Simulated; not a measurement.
Single-point calculation of Pt$_{2}$HS$_{4}$ (part 1 of 2)

Pt$_{2}$HS$_{4}$ (slab, 14 atoms in the cell), computed with DFT PBE+D3(BJ), scalar-relativistic, plane waves, PAW, PAW set soft_1, no spin polarisation.

Figures and captions count atoms from 1; the log counts them from 0 in places.

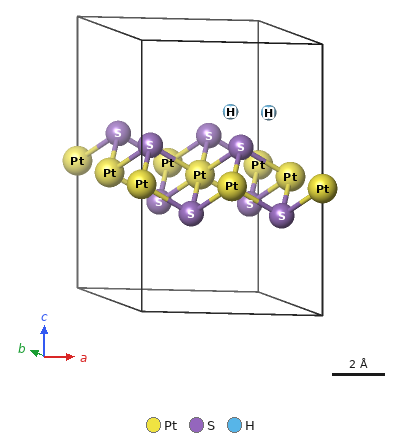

*The input geometry (ball-and-stick view of the cell of the calculation, with the vacuum cut short, seen slightly off an axis). An atom can appear more than once, as a periodic image.*

Input:
```yaml
crystal:
  lattice:
    - [7.0826088352, 0.0, 0.0]
    - [-3.5413044176, 6.1337191764, 0.0]
    - [0.0, 0.0, 20.4838788096]
  atoms:
    - { symbol: Pt, position: [0.0, 0.0, 0.2559056053] }
    - { symbol: Pt, position: [0.0, 0.5, 0.2559056053] }
    - { symbol: Pt, position: [0.5, 0.0, 0.2559056053] }
    - { symbol: Pt, position: [0.5, 0.5, 0.2559056053] }
    - { symbol: S, position: [0.1666666667, 0.3333333333, 0.3165356947] }
    - { symbol: S, position: [0.1666666667, 0.8333333333, 0.3165356947] }
    - { symbol: S, position: [0.6666666667, 0.3333333333, 0.3165356947] }
    - { symbol: S, position: [0.6666666667, 0.8333333333, 0.3165356947] }
    - { symbol: S, position: [0.3333333333, 0.1666666667, 0.1952755158] }
    - { symbol: S, position: [0.3333333333, 0.6666666667, 0.1952755158] }
    - { symbol: S, position: [0.8333333333, 0.1666666667, 0.1952755158] }
    - { symbol: S, position: [0.8333333333, 0.6666666667, 0.1952755158] }
    - { symbol: H, position: [0.7277931267, 0.6666666667, 0.3697482728] }
    - { symbol: H, position: [0.93887354, 0.6666666667, 0.3697482728] }
basis:
  ecutwfc: 420
kpoints:
  mp_grid: { grid: [6, 6, 1] }
hamiltonian:
  xc: pbe
  pseudopotentials: { kind: paw, paw: { folder: soft_1 } }
  dispersion: d3bj
scf:
  occupations: { method: gaussian, width: 0.05 }
output:
  forces: true
  eigenvalues: true
  write_density: true
  write_potential: true
  elf: true
  volumetric_format: npy
efield:
  axis: 3
  dipole_correction: true
  ramp_width: 0.04
```

Launched with:
```bash
dft run input.yaml --threads 2 --pin off --max-ram 6144MiB --backend cpu --events-out ev --progress --plain --runs-dir out
```

What the program printed:
```
Engine: dft, x86_64-unknown-linux-gnu
Pseudopotentials: kind: paw
Pseudopotential: Pt, paw, valence charge 18, recommended cutoff 420 eV (normal), [file]
Pseudopotential: S, paw, valence charge 6, recommended cutoff 420 eV (normal), [file]
Pseudopotential: H, paw, valence charge 1, recommended cutoff 420 eV (normal), [file]
Functional definition: PBE
  parameter kappa = 0.804
  parameter beta = 0.06672455060314922
  exchange = pbe_x(kappa = kappa, mu = beta*pi^2/3)
  correlation = pbe_c(beta = beta)
Crystal: 14 atoms, lattice volume = 889.876 Å³
Basis set: ecut = 420 eV, 17463 PW (Γ), exchange–correlation on 96×96×288 points (8 copies of the dense FFT grid, shifted against one another)
Bands: 75, of which v1, the nominal top of the filled ones, is band 61 counted from 1 (60 counted from 0)
Symmetry: 2 space group operations
Space group: Cm (ITA 8), of the structure as read, at distance tolerance 9.6e-5 Å
k-points: 13 of 36 (time reversal used)
Non-local potential: Pt, projectors of the file, l = 0: 3, l = 1: 2, l = 2: 2, l = 3: 1
Non-local potential: S, projectors of the file, l = 0: 2, l = 1: 2, l = 2: 1
Non-local potential: H, projectors of the file, l = 0: 2, l = 1: 1
PAW form: soft (Blöchl's): semilocal exchange-correlation on the pseudo side does not see the compensation charge
PAW one-centre angular grid: Pt, 590 points (default); XC on 64 Gauss nodes
PAW one-centre angular grid: S, 110 points (default); XC on 64 Gauss nodes
PAW one-centre angular grid: H, 110 points (default); XC on 64 Gauss nodes
Initial density: superposition of atomic densities (neutral atoms: chi_scale 0, normalization atom)
Initial wavefunctions: pseudopotential atomic-orbital guess
Functional: x = pbe(κ = 0.804, μ = 0.2195149727645171), c = pbe(β = 0.06672455060314922)
SCF iter   1: F=—  HF=-57357.708047 eV  |F-HF|=—  |Δ(HF+E_count)|=         —  Δρ=5.09e-2  dr2=2.90e1  ethr=3.10e-3  p=0.000 e·Å  D=2.86e-6 V/Å  ΔV_dip=-0.00 eV  dr2_dipole=3.16e-3  V_vac-E_F(+/−)=4.91/4.91 eV  ⟨swp⟩=11.5  Hψ=5263  notcnv=0  defer=7
efield: sawtooth ramp at fractional position 0.7625 (placed from the atoms, in the widest stretch of the axis that holds none; the zero of the levels goes with the place), width 0.0400; the density the first Hamiltonian is built on has a dipole p = 0.000 e·Å; the dipole correction subtracts the counter field D = 2.86e-6 V/Å, which shifts the + side's vacuum level by -0.00 eV against the − side's; the planar-averaged density in the ramp window peaks in size at 5.4e-6 e/Å³
preconditioner: auto → Resta (q_TF=auto, 1.959 Å⁻¹)  ε∞=2.9  [insulator: Δε(μ)=1.125 eV  Ē_g=8.677 eV  σ=0.050 eV  W_gap=1.00  n_scr=108 (ndim 8)  ℏωp=11.8 eV  f_vac=0.692  D(μ)=0.00/eV (n_scr^D=0)  ε∞_Penn≈2.9  vacuum switching on, ρ_ref=5.5e-3 e/Å³]
SCF iter   2: F=—  HF=-57354.699396 eV  |F-HF|=—  |Δ(HF+E_count)|=    3.01e0  Δρ=2.76e-2  dr2=1.22e1  ethr=3.10e-3  p=-0.033 e·Å  D=-6.70e-3 V/Å  ΔV_dip=0.14 eV  dr2_dipole=4.10e-2  V_vac-E_F(+/−)=5.65/5.51 eV  ⟨swp⟩=4.1  Hψ=2790  notcnv=0  defer=76
SCF iter   3: F=—  HF=-57352.474110 eV  |F-HF|=—  |Δ(HF+E_count)|=    2.23e0  Δρ=1.06e-2  dr2=4.24e-1  ethr=3.10e-3  p=0.034 e·Å  D=6.94e-3 V/Å  ΔV_dip=-0.14 eV  dr2_dipole=5.10e-3  V_vac-E_F(+/−)=5.14/5.29 eV  ⟨swp⟩=3.0  Hψ=1884  notcnv=0  defer=74
SCF iter   4: F=—  HF=-57352.589170 eV  |F-HF|=—  |Δ(HF+E_count)|=   1.15e-1  Δρ=5.48e-3  dr2=1.61e0  ethr=3.48e-4  p=-0.081 e·Å  D=-1.65e-2 V/Å  ΔV_dip=0.34 eV  dr2_dipole=3.12e-1  V_vac-E_F(+/−)=5.09/4.75 eV  ⟨swp⟩=3.4  Hψ=1793  notcnv=0  defer=74  recentre
SCF iter   5: F=—  HF=-57352.430060 eV  |F-HF|=—  |Δ(HF+E_count)|=   1.59e-1  Δρ=8.90e-4  dr2=1.59e-2  ethr=3.48e-4  p=0.055 e·Å  D=1.13e-2 V/Å  ΔV_dip=-0.23 eV  dr2_dipole=4.80e-4  V_vac-E_F(+/−)=4.82/5.05 eV  ⟨swp⟩=3.0  Hψ=1518  notcnv=0  defer=74
SCF iter   6: F=—  HF=-57352.429138 eV  |F-HF|=—  |Δ(HF+E_count)|=   9.22e-4  Δρ=4.34e-4  dr2=2.80e-3  ethr=1.30e-5  p=0.051 e·Å  D=1.04e-2 V/Å  ΔV_dip=-0.21 eV  dr2_dipole=4.77e-5  V_vac-E_F(+/−)=4.82/5.03 eV  ⟨swp⟩=2.0  Hψ=1491  notcnv=0  defer=74
SCF iter   7: F=—  HF=-57352.429328 eV  |F-HF|=—  |Δ(HF+E_count)|=   1.91e-4  Δρ=2.11e-4  dr2=7.74e-4  ethr=2.29e-6  p=0.055 e·Å  D=1.13e-2 V/Å  ΔV_dip=-0.23 eV  dr2_dipole=4.98e-6  V_vac-E_F(+/−)=4.81/5.04 eV  ⟨swp⟩=2.1  Hψ=1391  notcnv=0  defer=74
SCF iter   8: F=—  HF=-57352.429374 eV  |F-HF|=—  |Δ(HF+E_count)|=   4.54e-5  Δρ=8.49e-5  dr2=9.32e-5  ethr=6.35e-7  p=0.056 e·Å  D=1.13e-2 V/Å  ΔV_dip=-0.23 eV  dr2_dipole=3.04e-7  V_vac-E_F(+/−)=4.80/5.03 eV  ⟨swp⟩=2.1  Hψ=1275  notcnv=0  defer=74
SCF iter   9: F=—  HF=-57352.429786 eV  |F-HF|=—  |Δ(HF+E_count)|=   4.12e-4  Δρ=5.31e-5  dr2=5.75e-5  ethr=7.64e-8  p=0.057 e·Å  D=1.15e-2 V/Å  ΔV_dip=-0.24 eV  dr2_dipole=8.40e-8  V_vac-E_F(+/−)=4.79/5.03 eV  ⟨swp⟩=2.0  Hψ=1476  notcnv=0  defer=74
SCF iter  10: F=—  HF=-57352.429783 eV  |F-HF|=—  |Δ(HF+E_count)|=   2.29e-6  Δρ=1.01e-5  dr2=8.66e-7  ethr=4.72e-8  p=0.057 e·Å  D=1.16e-2 V/Å  ΔV_dip=-0.24 eV  dr2_dipole=2.39e-8  V_vac-E_F(+/−)=4.79/5.03 eV  ⟨swp⟩=2.2  Hψ=1222  notcnv=0  defer=74
SCF iter  11: F=—  HF=-57352.429784 eV  |F-HF|=—  |Δ(HF+E_count)|=   6.67e-7  Δρ=4.16e-6  dr2=1.33e-7  ethr=7.10e-10  p=0.057 e·Å  D=1.16e-2 V/Å  ΔV_dip=-0.24 eV  dr2_dipole=1.10e-9  V_vac-E_F(+/−)=4.79/5.03 eV  ⟨swp⟩=2.2  Hψ=1557  notcnv=0  defer=74
SCF iter  12: F=-57352.429784 eV  HF=-57352.429784 eV  |F-HF|=4.06e-8  |Δ(HF+E_count)|=   1.05e-7  Δρ=1.92e-6  dr2=6.06e-8  ethr=8.20e-11  p=0.057 e·Å  D=1.16e-2 V/Å  ΔV_dip=-0.24 eV  dr2_dipole=3.03e-10  V_vac-E_F(+/−)=4.79/5.03 eV  ⟨swp⟩=25.8  Hψ=8704  notcnv=0
SCF 1 converged in 12 iterations: F = -57352.429784 eV  dr2 = 6.06e-8
  greatest PAW one-centre occupation: 1.000 electrons in one spin orbital (limit 2), on the Pt atom at site 3 (counted from 0), in its partial waves of l = 0
```

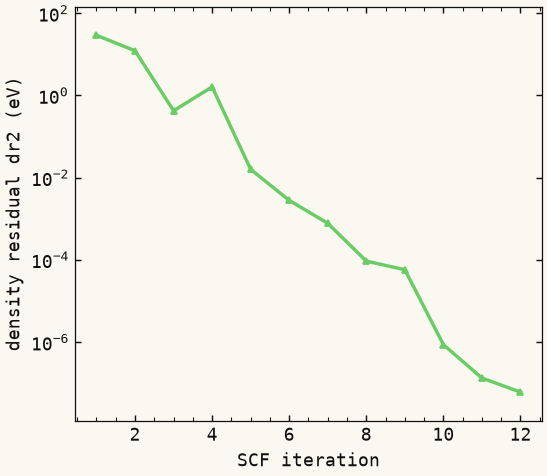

*Convergence of the self-consistent field: density residual dr2 against the SCF iteration.*

The residual comes down, with one marked jump up, by a factor of about 4, at step 4.

```
WARN: The output density's exchange-correlation potential varies sharply where the density is thin. Do not read a vacuum level from v_tot or v_xc, or from such a field of the output density. On a cell that repeats whose density bears no net charge and no dipole along the vacuum's axis use v_es (v_loc + v_h of the components); under efield.dipole_correction with no amplitude use v_es + v_field, which holds any external_charges[].barrier, or the levels of the report's work_function block, which leave it out; under a non-zero efield.amplitude the vacuum is tilted and has no level; on a cell that repeats and bears such a dipole with no correction it is tilted too, and efield.dipole_correction with no amplitude gives each side of its ramp a level where efield: is served; in a cell that repeats whose density bears a net charge (total_charge, or a fill off its count) it is curved and has none; of a slab under crystal.periodic whose density bears no net charge use v_es, which has a level on each side, short of where the two are joined; of another it falls or rises all the way out and has none; of a slab beside external_charges read slab_vacuum_level instead, which it has where they leave it neutral. The grid or the basis barely resolves most such structure, and the values can differ between equally converged runs; as a rule a tighter scf.convergence.dr2_threshold does not remove it. Where the density itself ripples (under the LDA too) a higher basis.ecutwfc lessens it. The files hold the spikes' plane waves up to the density's cutoff. Files: v_tot_of_output_density and the like, and their columns of v_z.tsv (output.write_potential); v_xc_of_output_density and the like, and their columns of v_comp_z.tsv (output.write_potential_components). Measured: with its Gaussian average of σ = 0.25 Å subtracted twice, the exchange-correlation potential is over 0.1 eV at 4 of the grid points where the equally averaged density (valence and model cores) is under 1e-3 e/Å³, and 0.131 eV at the most among them, at an averaged density of 4.3e-8 e/Å³. The input density's (outcome.potential() and, of a run that writes arrays, v_tot and v_xc) is over 0.1 eV, so measured, at 3 points of its own thin density, 0.115 eV at the most. See output.write_potential in the manual, Limitations
SCF converged after 12 iterations
Free energy (F): -57352.429784 eV
Harris-Foulkes:  -57352.429784 eV  (|F-HF|=4.06e-8)
Internal energy: -57352.429784 eV  (E = F + TS)
E sigma→0 (E₀):  -57352.429784 eV
Fermi energy:    -0.809207 eV
Dipole field:    D = 0.011595 V/Å  (p = 0.057023 e·Å, saw-weighted, corrected)
Work function:   Φ+ = 4.7905 eV   Φ− = 5.0280 eV
Levels:          The Fermi level and band energies are counted from a zero that moves with the ramp; work functions are not
--- Per-component energies (eV) ---
  E_band       = -2742.236459
  E_kinetic    = 3247.434132
  E_local      = -83621.307578  (includes V_loc(G=0)·N_el)
  E_nonlocal   = 1088.860046
  E_hartree    = 39827.110216
  E_xc         = -1654.246640
  E_vxc        = -1764.929063  (∫ρ·V_xc dr)
  E_paw        = -42802.792953  (= ΣΔE_a)
  E_vpaw       = -1347.227367  (= ΣTr[D̂ρ^β])
  E_aug_tail   = 0.002925  (compensation charges beyond the density's cutoff)
  E_efield     = 0.000331  (sawtooth field / dipole correction)
  E_vefield    = 0.717557  (∫n·V_field dr)
  E_ewald      = 26566.039345
  E_disp       = -3.529607  (pairwise vdW)
  E_smearing   = -0.000000  (= −TS)
  E_closure    = 0.000000  (closes the sum)
  Σ components = -57352.429784   (vs F -57352.429784, Δ=0.00e0)
--- Forces (eV/Å), atoms counted from 1 ---
  atom   1  Pt    -0.00000000    -0.12360065     0.29149380
  atom   2  Pt     0.06322451    -0.07855769    -0.11651614
  atom   3  Pt    -0.00000000     0.16259626    -0.37305431
  atom   4  Pt    -0.06322451    -0.07855769    -0.11651614
  atom   5  S     -0.00000000     0.02905016    -0.00535319
  atom   6  S     -0.30053156    -0.37796519     0.42189047
  atom   7  S     -0.00000000    -0.22268799     0.03301202
  atom   8  S      0.30053156    -0.37796519     0.42189047
  atom   9  S     -0.28561711     0.14952936    -0.07121535
  atom  10  S     -0.00000000    -0.22457784    -0.12689507
  atom  11  S      0.28561711     0.14952936    -0.07121535
  atom  12  S      0.00000000    -0.02056619    -0.03571945
  atom  13  H      1.96380563     0.50688534    -0.12589496
  atom  14  H     -1.96380563     0.50688534    -0.12589496
  max |Σ_I F_I| component: 1.18e-5 eV/Å
--- Band table (eV; the first three rows and the last of 13) ---
```

Cost: the PBE+D3(BJ) single point behind this (14 atoms in its input) took 48 s of wall time on 2 threads of Intel Xeon Platinum 8488C (Sapphire Rapids), with a peak memory of 1.5 GiB. The host was shared, so the time is rough. The program was a development build.
